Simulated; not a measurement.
# How methods differ on BNH2F (SMILES N[B]F)

BNH2F has 5 atoms, charge 0, and is taken as a doublet. SMILES: `N[B]F`. The coordinates come from a PBE0-D4/def2-TZVP relaxation. This is one conformer, not always the lowest.

```xyz
5

N    -0.3152    0.2846   -0.2983
B     0.2568   -0.9047    0.1193
F     1.1865   -0.9571    1.0606
H    -1.0196    0.3220   -1.0120
H    -0.0585    1.1817    0.0889
```

Each level gives the energy change with the N1–H4 bond stretched from 1.003 to 1.505 Å (eV). The values are calculated.

```csv
level,kind,program,value (eV),less FCI/STO-3G,CPU time (all runs)
U-r2SCAN0/STO-3G,hybrid meta-GGA,unnamed code,2.81,+0.43,6.6 s
UB3LYP/STO-3G,global hybrid,unnamed code,2.51,+0.13,2.6 s
U-wB97X/STO-3G,range-separated hybrid,unnamed code,2.74,+0.36,14 s
UCAM-B3LYP/STO-3G,range-separated hybrid,unnamed code,2.66,+0.28,3.4 s
UB2PLYP/STO-3G,double hybrid,unnamed code,2.64,+0.26,3.3 s
UMP2/STO-3G,perturbation theory,unnamed code,3.00,+0.62,0.17 s
UBCCD(T)/STO-3G,coupled cluster or CI,unnamed code,2.39,+0.01,0.53 s
UCCSDT/STO-3G,coupled cluster or CI,unnamed code,2.39,+0.01,1.8 s
FCI/STO-3G,exact in the basis,unnamed code,2.38,0.00,1.9 min
```

FCI/STO-3G is exact within its basis and frozen core, so for wave-function methods in that basis the difference is their error; functionals converge differently with the basis, so for them it is only a difference. The first shape isn't each level's own minimum. The values span 2.38 to 3.00 eV. Spin contamination of the reference (⟨S²⟩ at least 0.1 too high) touches UMP2/STO-3G, UBCCD(T)/STO-3G, UCCSDT/STO-3G. All rows use very small basis sets, so even the best lies far from the true value. CPU times are rough (shared hosts): they show what a rung costs within a factor of a few.

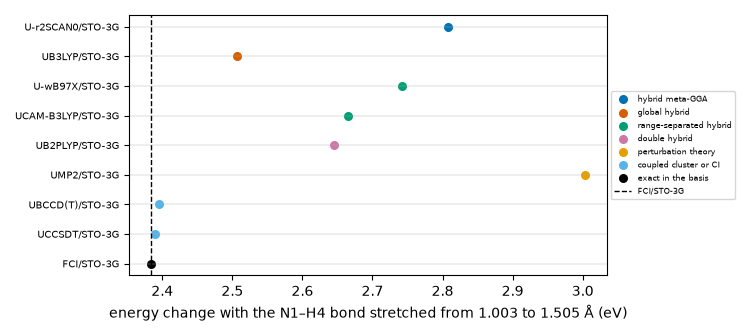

The values of the table, level by level.

Hardware for the timed runs behind this: one thread of Arm Neoverse V2. The machines were shared, and the program was a development build.
